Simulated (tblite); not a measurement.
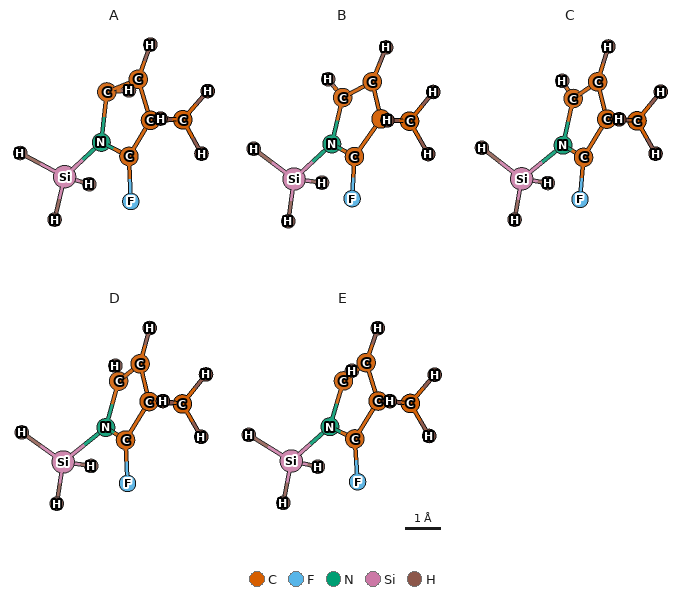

5 geometries from one relaxation of C$_{5}$H$_{8}$FNSi (charge +1, multiplicity 2), in shuffled order. Style: ball-and-stick. Shown from a free direction.

All numbers below come from GFN2-xTB geometry optimisation, gas phase (tblite 0.8.0). 

### Order the frames from highest to lowest energy.

A, E, D, C, B. They are steps 0, 4, 8, 15, 61, at +229.0 kJ/mol, +62.3 kJ/mol, +26.0 kJ/mol, +6.61 kJ/mol relative to the last. Over 61 geometry steps the energy falls by 229.0 kJ/mol. The largest move after the best rigid fit is that of an H atom, 0.90 Å. Largest moves by element: H 0.90 Å, C 0.28 Å, F 0.21 Å, N 0.09 Å, Si 0.08 Å. Some distances before and after: C–C 1.319 → 1.440 Å, C–C 1.495 → 1.374 Å, C–N 1.430 → 1.323 Å, C–N 1.479 → 1.389 Å. Among the angles between lasting bonds that change: C–C–H 105.6° → 129.4°, N–C–H 103.1° → 119.8°, N–C–C 100.8° → 110.8°. Cost: 0.43 s on 1 thread of Arm Neoverse V1, on a shared host.
